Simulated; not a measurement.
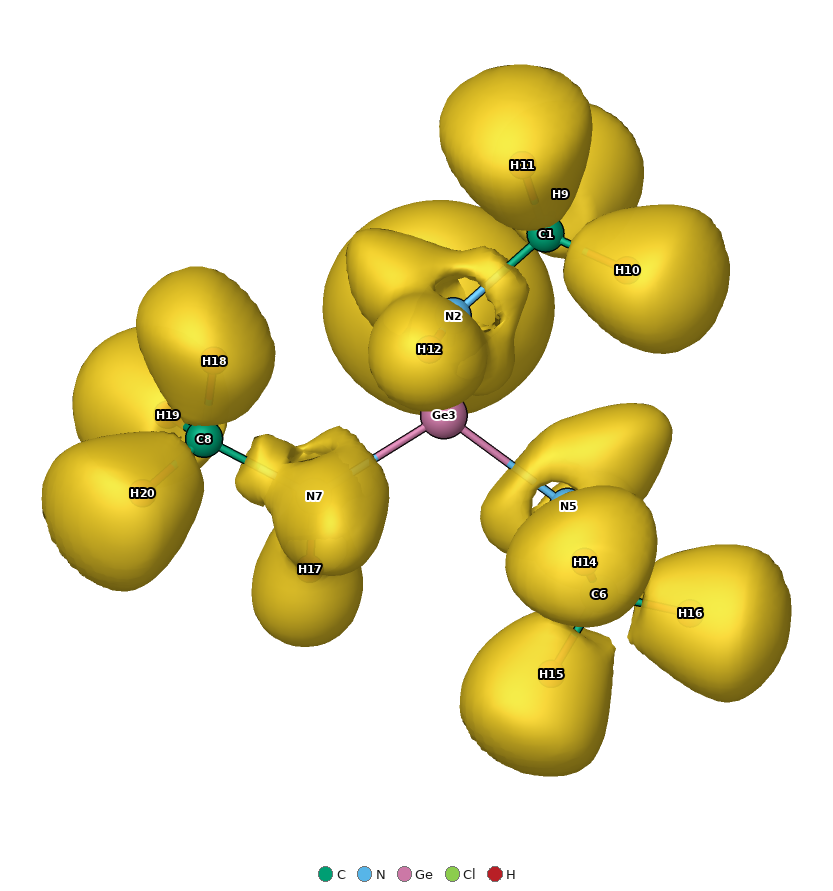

The picture shows: C$_{3}$H$_{12}$ClGeN$_{3}$ (SMILES C[NH][Ge]([Cl])([NH]C)[NH]C). Isosurface of the electron localisation function at 0.75 (yellow), seen at a tilt. Core shells and regions of very low density are left out.

Geometry: PBE0-D4/def2-TZVP.

Computed with an electronic-structure code, RKS PBE0-D4/def2-TZVPP.

```xyz
20

C     2.4028    1.1227    0.2876
N     1.4832    0.1173   -0.2037
Ge   -0.1287   -0.1589    0.5714
Cl    0.2529   -0.6285    2.6557
N    -1.2129    1.2916    0.6792
C    -1.7814    1.9035   -0.5021
N    -0.8732   -1.5230   -0.3673
C    -0.2104   -2.8130   -0.4566
H     2.4473    1.0706    1.3775
H     2.1299    2.1505    0.0159
H     3.4118    0.9261   -0.0853
H     1.4653    0.0345   -1.2090
H    -1.7942    1.3410    1.5007
H    -1.0432    1.8978   -1.3085
H    -2.6829    1.4050   -0.8826
H    -2.0307    2.9511   -0.3081
H    -1.8676   -1.6099   -0.2142
H     0.8590   -2.6605   -0.6128
H    -0.3275   -3.4317    0.4417
H    -0.5912   -3.3770   -1.3132
```

### What do the ELF domains correspond to?

The surface consists of nine regions around hydrogen nuclei, one region on Cl in which the atom's valence shell and bonds are merged and three joined regions spread over several atoms (H, N), in which their bonds and any lone pairs are merged.

Values along some short contacts:
C–N (1.45 Å): the ELF peaks at about 0.90 between the atoms: a covalent bond. Ge–N (1.81 Å): the ELF peaks at about 0.85 in the valence shell of N, 0.6 Å from its nucleus, and is about 0.50 at the midpoint.

The PBE0-D4/def2-TZVPP single point behind this (20 atoms in its input) took 7.5 s (wall time) on one NVIDIA H100 GPU, with 4 threads of AMD EPYC 7R13. Command: `dft run in.yaml --threads 4 --pin off --events-out ev --progress --plain --max-ram 46080MiB --backend cuda --devices 0, --max-vram 37GiB`. The host and GPU were shared, so the time is rough. The program was a development build.
